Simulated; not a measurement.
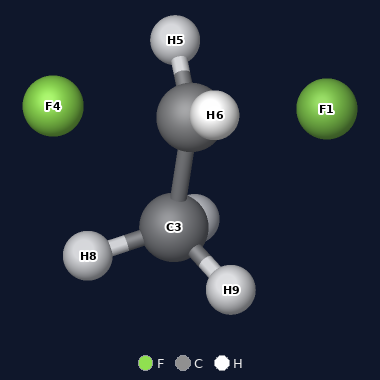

The system is the reacting system C2H5F2 (fragments C₂H₅F + F where the first distance is long, F + C₂H₅F where the second is long), charge −1; the picture shows the reference structure. The first coordinate is: distance C2–F4 (bond that forms); the second: distance F1–C2 (bond that breaks). Relaxed at each point: all other coordinates. The scan uses a 9 × 9 grid. Points are written as (first, second). Energies: eV, counted from a guessed transition structure relaxed with its forming and breaking bonds held. Energies and slopes of some neighbouring points disagree (a jump in structure or state, or too coarse a mesh). The reference is spin-restricted, so regions where a bond is pulled apart into radicals lie too high. Level of theory: RKS PBE0-D4/def2-SVPD.

Its coordinates:

| atom | x (Å) | y (Å) | z (Å) |
| --- | --- | --- | --- |
| F | -1.7588 | -0.4486 | -0.4071 |
| C | -0.2609 | -0.4477 | 0.3855 |
| C | 0.3339 | 0.6005 | -0.5259 |
| F | 1.1842 | -0.6387 | 1.3760 |
| H | -0.1445 | -1.5008 | 0.1536 |
| H | -0.7551 | -0.1539 | 1.3051 |
| H | 0.2989 | 0.2491 | -1.5673 |
| H | 1.3704 | 0.8205 | -0.2429 |
| H | -0.2680 | 1.5195 | -0.4768 |

Range: distance C2–F4 (bond that forms) from 1.224 to 2.424 Å; distance F1–C2 (bond that breaks) from 1.224 to 2.724 Å.

**What will the energy surface look like?**

The lowest grid point is at (1.436 Å, 2.724 Å), −0.88 eV from a guessed transition structure relaxed with its forming and breaking bonds held. It lies in a valley that leaves the map towards separated partners. Some other grid points that lie below all their computed neighbours, which need not make them true minima: (1.313 Å, 1.335 Å) (2.78 eV higher). The energy also falls towards the edge at (2.424 Å, 1.489 Å) (0.11 eV above the lowest), where a further well may lie outside the range. The highest grid point, (1.224 Å, 1.489 Å), lies 5.11 eV above the lowest.

```csv
"second ↓, first →",1.224,1.313,1.436,1.576,1.729,1.891,2.062,2.240,2.424
2.724,−0.09,−0.68,−0.88,−0.68,−0.30,−0.14,−0.10,−0.08,−0.06
2.493,0.03,−0.59,−0.68,−0.53,−0.32,0.09,0.49,0.86,1.19
2.271,0.39,−0.27,−0.57,−0.50,−0.25,0.06,0.35,0.62,0.84
2.058,0.87,0.12,−0.29,−0.35,−0.24,−0.07,0.12,0.28,0.44
1.855,1.69,0.82,0.23,−0.04,−0.13,−0.14,−0.13,−0.08,−0.02
1.664,2.85,1.82,0.99,0.46,0.10,−0.15,−0.33,−0.43,−0.47
1.489,4.23,3.07,1.99,1.17,0.52,0.01,−0.38,−0.63,−0.77
1.335,2.34,1.91,3.30,2.23,1.32,0.56,−0.02,−0.41,−0.62
1.224,2.91,2.40,2.27,3.56,2.47,1.55,0.84,0.36,0.09
```

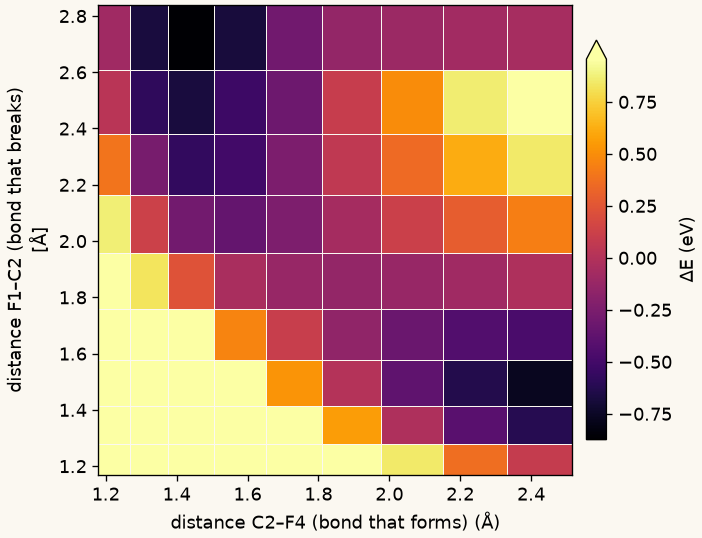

The picture shows one coloured cell a grid point, one colour for all values above the top of the scale.

Each point was launched as `dft run input.yaml --threads 1 --pin off --max-ram 2560MiB --backend cpu --events-out ev --progress --plain --runs-dir out`. The whole map (81 points run) took 23 min on 1 thread of Arm Neoverse V1, on a shared host.
